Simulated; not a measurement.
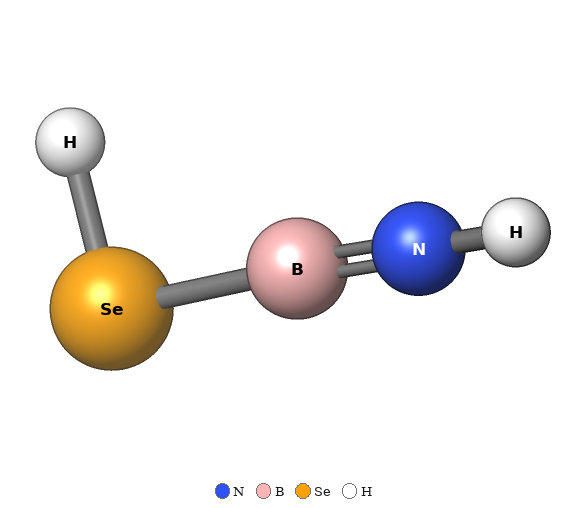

Computed geometry: PBE0-D4/def2-TZVP optimisation. No frequency run is at hand to confirm it as a minimum. Method: RKS PBE0-D4/def2-TZVPP.

> What is the HOMO energy (Kohn–Sham orbital)?

−7.29 eV.

> Give the HOMO–LUMO gap at this level.

6.87 eV.

The PBE0-D4/def2-TZVPP run behind this (5 atoms in its input) took 1.8 s on 2 threads of Arm Neoverse V1. The host was shared with other jobs. The program was a development build.
